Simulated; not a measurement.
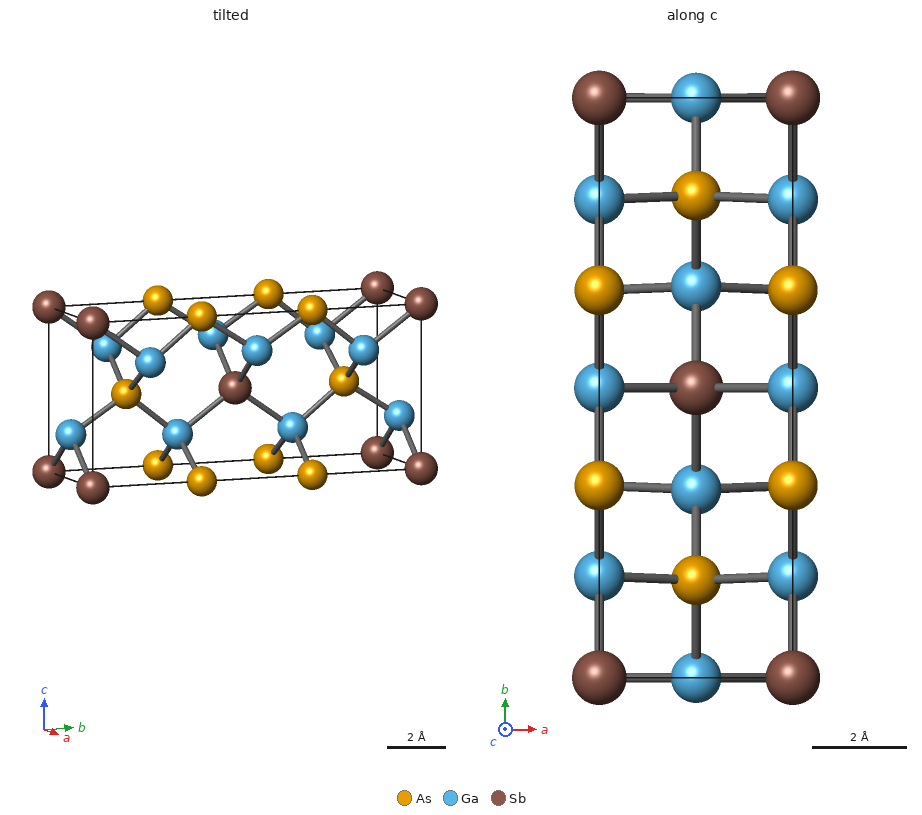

An orthographic ball-and-stick view of the structure, slightly off an axis and along the c axis. The frame is the conventional unit cell; atoms at its boundary are shown with their periodic copies.

Ga3SbAs2, space group Imm2 (No. 44), a = 4.122 Å, b = 12.349 Å, c = 5.815 Å, α = 90.00°, β = 90.00°, γ = 90.00°. Provenance: a structure type filled with these elements by a generator (whether the compound takes this form wasn't checked). Earlier steps of the study may have refined or changed the cell and positions. The program was used for an electronic-structure calculation on it.

This one geometry was computed with an electronic-structure code (DFT, plane waves, PAW) at three levels of theory: r2SCAN, PBE and HSE06. It was relaxed beforehand with r2SCAN.

Which level gives the highest pressure at this volume, and what does that say about its equilibrium volume?

Highest: PBE (2.4 GPa), which points to the largest equilibrium volume. Lowest, with the smallest volume: r2SCAN (0.0 GPa) and HSE06 (0.4 GPa). Levels within 0.5 GPa of each other can't be told apart.

How does the band gap change with the level of theory?

PBE: a gap of 0.07 eV, direct; r2SCAN: a gap of 0.51 eV, direct; HSE06: a gap of 0.90 eV, direct.

Collect the results in a table.

| level | cutoff (eV) | k-mesh of the run's cell | gap (eV) | pressure (GPa) |
| --- | --- | --- | --- | --- |
| r2SCAN | 500 | 8×8×8 | 0.51 | 0.0 |
| PBE | 420 | 8×8×8 | 0.07 | 2.4 |
| HSE06 | 420 | 4×4×4 | 0.90 | 0.4 |

Gaps are taken on the k-mesh, the band path or extra points of each run.

Wall time of the runs with 6 atoms in the input: PBE band structure, 39 s on 2 threads; r2SCAN single point, 67 s on 2 threads; HSE06 single point, 2.6 min on one NVIDIA H100 GPU, with 2 threads. They ran on 2 threads of AMD EPYC 7R13 (Zen 3), plus one NVIDIA H100 GPU for one of the runs. The times give a sense of scale, and aren't a controlled comparison. The hosts were shared, so the times are rough. The program was a development build.
